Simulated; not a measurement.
**C29H12N4ORu (RuCO tetraethynylporphyrin) (triplet): density, localisation and related maps**

Input file:

```
crystal:
  periodic: [false, false, false]
  atoms:
    - {symbol: C, position_ang: [3.354565, 5.065532, 0.613285]}
    - {symbol: C, position_ang: [2.681978, 4.050344, 0.424772]}
    - {symbol: C, position_ang: [1.910516, 2.885939, 0.215340]}
    - {symbol: C, position_ang: [2.610802, 1.642149, 0.062440]}
    - {symbol: C, position_ang: [4.039421, 1.515171, -0.037423]}
    - {symbol: C, position_ang: [4.305811, 0.179905, -0.264985]}
    - {symbol: C, position_ang: [3.043210, -0.499987, -0.272674]}
    - {symbol: N, position_ang: [2.014451, 0.416656, -0.085824]}
    - {symbol: C, position_ang: [2.873260, -1.904099, -0.379161]}
    - {symbol: C, position_ang: [4.051509, -2.684897, -0.566465]}
    - {symbol: C, position_ang: [5.064992, -3.356433, -0.733898]}
    - {symbol: C, position_ang: [1.646498, -2.607852, -0.271881]}
    - {symbol: C, position_ang: [1.512542, -4.035605, -0.263363]}
    - {symbol: C, position_ang: [0.179146, -4.310645, -0.035182]}
    - {symbol: C, position_ang: [-0.494612, -3.044465, 0.064351]}
    - {symbol: N, position_ang: [0.401425, -2.017673, -0.084856]}
    - {symbol: C, position_ang: [-1.912917, -2.884314, 0.217730]}
    - {symbol: C, position_ang: [-2.684418, -4.048509, 0.428200]}
    - {symbol: C, position_ang: [-3.357076, -5.063520, 0.617438]}
    - {symbol: C, position_ang: [-2.613169, -1.640677, 0.063437]}
    - {symbol: C, position_ang: [-4.041757, -1.513820, -0.037036]}
    - {symbol: C, position_ang: [-4.308098, -0.178773, -0.265915]}
    - {symbol: C, position_ang: [-3.045499, 0.501122, -0.273931]}
    - {symbol: N, position_ang: [-2.016781, -0.415340, -0.085937]}
    - {symbol: C, position_ang: [-2.875529, 1.905131, -0.381674]}
    - {symbol: C, position_ang: [-4.053722, 2.685748, -0.570083]}
    - {symbol: C, position_ang: [-5.067166, 3.357137, -0.738368]}
    - {symbol: C, position_ang: [-1.648788, 2.608989, -0.274779]}
    - {symbol: C, position_ang: [-1.514842, 4.036749, -0.267611]}
    - {symbol: C, position_ang: [-0.181510, 4.312017, -0.039318]}
    - {symbol: C, position_ang: [0.492249, 3.045938, 0.061465]}
    - {symbol: N, position_ang: [-0.403764, 2.018997, -0.086893]}
    - {symbol: H, position_ang: [3.944045, 5.955204, 0.784777]}
    - {symbol: H, position_ang: [4.745142, 2.348888, 0.035006]}
    - {symbol: H, position_ang: [5.276545, -0.305762, -0.407843]}
    - {symbol: H, position_ang: [5.958007, -3.948133, -0.881189]}
    - {symbol: H, position_ang: [2.338128, -4.740318, -0.406173]}
    - {symbol: H, position_ang: [-0.313516, -5.285486, 0.037928]}
    - {symbol: H, position_ang: [-3.946524, -5.953051, 0.789781]}
    - {symbol: H, position_ang: [-4.747494, -2.347473, 0.035988]}
    - {symbol: H, position_ang: [-5.278796, 0.306749, -0.409511]}
    - {symbol: H, position_ang: [-5.960101, 3.948730, -0.886577]}
    - {symbol: H, position_ang: [-2.340399, 4.741323, -0.411268]}
    - {symbol: H, position_ang: [0.311121, 5.286929, 0.033038]}
    - {symbol: Ru, position_ang: [-0.001189, 0.000745, 0.089423]}
    - {symbol: C, position_ang: [-0.001420, 0.001565, 1.857946]}
    - {symbol: O, position_ang: [-0.001571, 0.002077, 3.029872]}
basis:
  gaussian: {orbitals: def2-SVP, fitting: {mean_field: def2-universal-jkfit}, initial_orbitals: start.molden}
magnetization: {spin_polarized: true, initial_magnetization: 2}
hamiltonian: {xc: pbe0, dispersion: d4}
scf: {omitted_lower_state_checks: [starts]}
output: {orbitals: {seedname: orbitals}}
```

Launched as:

```sh
dft run in.yaml --threads 2 --pin off --events-out ev --progress --plain --max-ram 32768MiB --backend cuda --devices 0, --max-vram 18GiB
```

Geometry: PBE-D4/def2-SVP; ⟨S²⟩ = 2.05, above the pure value of 2.00; core potentials replace the inner electrons of Ru.

Computed with UKS PBE0-D4/def2-SVP.

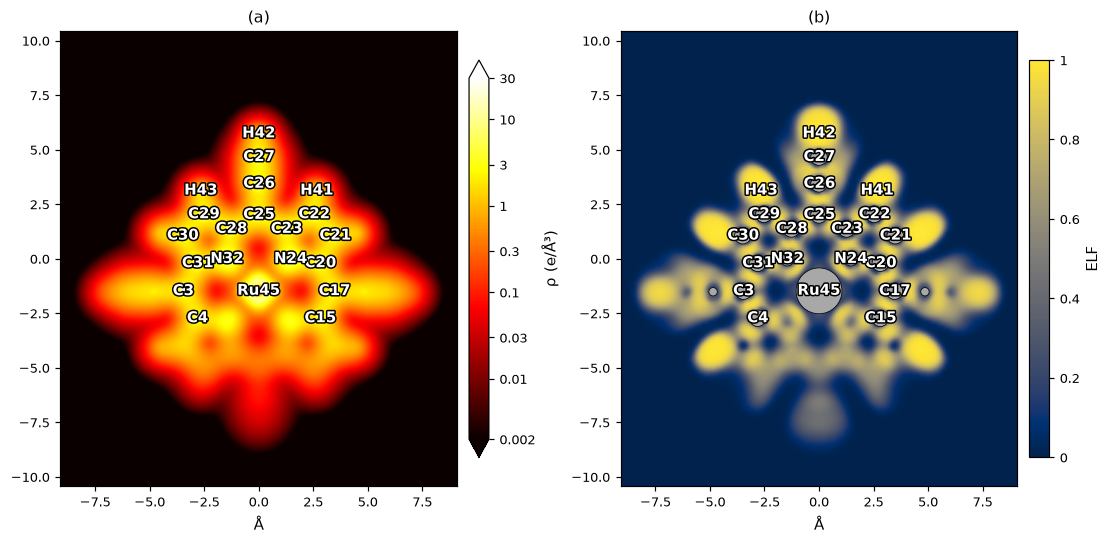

Figure 1. (a) electron density; (b) electron localisation function on the plane of atoms N24, Ru45 and N32. Grey discs cover the atomic cores in the ELF map.

> What do the fields say about this system?

Atoms in the plane: C, N, H and Ru. C–C (1.23 Å): the density is about 2.6 e/Å³ at the midpoint; the ELF peaks at about 0.85 between the atoms: a short, multiple covalent bond. C–N (1.37 Å): the density is about 2.3 e/Å³ at the midpoint; the ELF peaks at about 0.90 between the atoms: localised, covalent bonding. Ru–N (2.07 Å): the density is about 0.67 e/Å³ at the midpoint; the ELF peaks at about 0.90 in the valence shell of N, 0.7 Å from its nucleus, and is about 0.15 at the midpoint. C–H (1.09 Å): ρ is about 1.9 e/Å³ halfway; the ELF climbs to about 1 towards the hydrogen, as it does in any bond to H (a covalent bond by its length). C–C (1.38 Å): ρ is about 2.1 e/Å³ halfway; the ELF peaks at about 0.95 between the atoms; localised, covalent bonding.

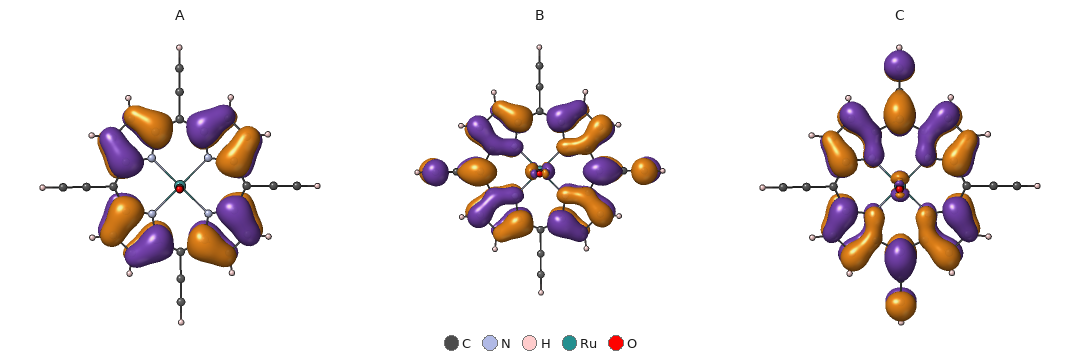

Figure 2. Three frontier orbitals at ±0.06 Å⁻³ᐟ² (orange and purple are the two phases), in no order.

> Which picture is the HOMO−1, the HOMO and the LUMO? All are α orbitals.

A is the HOMO−1 (α) (−6.16 eV). By Hirshfeld shares it lies mainly on C7 (about 10 %), C12 (about 10 %), C28 (about 10 %), C23 (about 10 %), C20 (about 5 %), C31 (about 5 %), C15 (about 5 %) and C4 (about 5 %). B is the HOMO (α) (−4.26 eV). No atom holds more than about 10 % of it (Hirshfeld); by element the shares are C 85 % and N 10 %. C is the LUMO (α) (−3.08 eV). No atom holds more than about 10 % of it (Hirshfeld); by element the shares are C 85 % and N 10 %.

> What is the gap between the highest occupied and lowest empty α orbitals?

1.18 eV between the orbital energies.

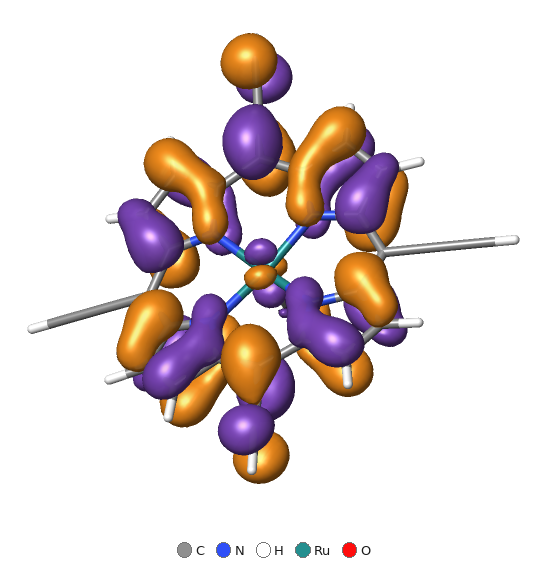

Figure 3. The LUMO (α) at ±0.06 Å⁻³ᐟ² (orange and purple are the two phases), seen at an oblique angle.

> Where does this orbital lie, and at what energy?

No atom holds more than about 10 % of it (Hirshfeld); by element the shares are C 85 % and N 10 %. Its energy is −3.08 eV.

Time and hardware: the PBE0-D4/def2-SVP single point behind this (47 atoms in its input) took 18 s on one NVIDIA H100 GPU, with 2 threads of AMD EPYC 7R13. The host and GPU were shared, and the program was a development build.
